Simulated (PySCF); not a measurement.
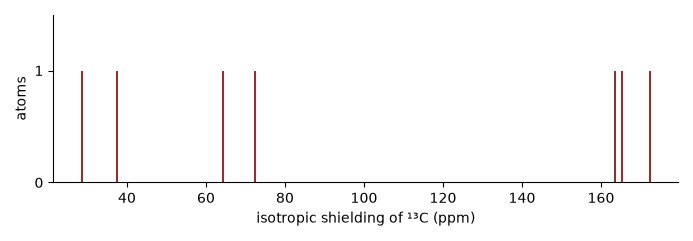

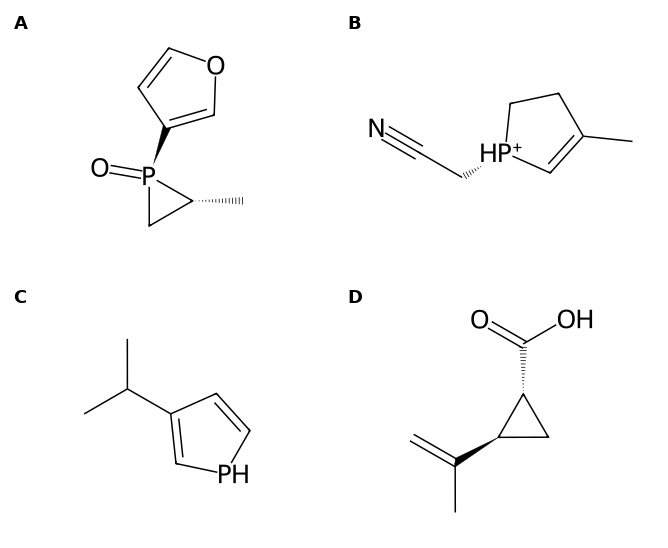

The sticks are computed shieldings of one of the molecules, for one fixed geometry (GFN2-xTB) with near-equal lines merged to their mean. Low shielding means a high chemical shift. Method: GIAO PBE0/pcSseg-1 NMR shielding, non-relativistic, gas phase (PySCF 2.14.0).

> Match the spectrum to a structure.

A, `C[C@@H]1C[P@@]1(=O)c1ccoc1`. Its 7 C atoms give lines at 28.5, 37.4, 64.3, 72.4, 163.5, 165.4, 172.3 ppm.

The geometry is semi-empirical. Around P such bond lengths and angles can be off by a tenth of an ångström or more and by several degrees, and values that hang on the shape move with them.

Cost: 4 timed runs behind this (PBE0/pcSseg-1 NMR shielding; inputs of 19 to 20 atoms) needed 30 to 59 s of wall time each, on one thread of Arm Neoverse V1. The hosts were shared, so the times are rough.
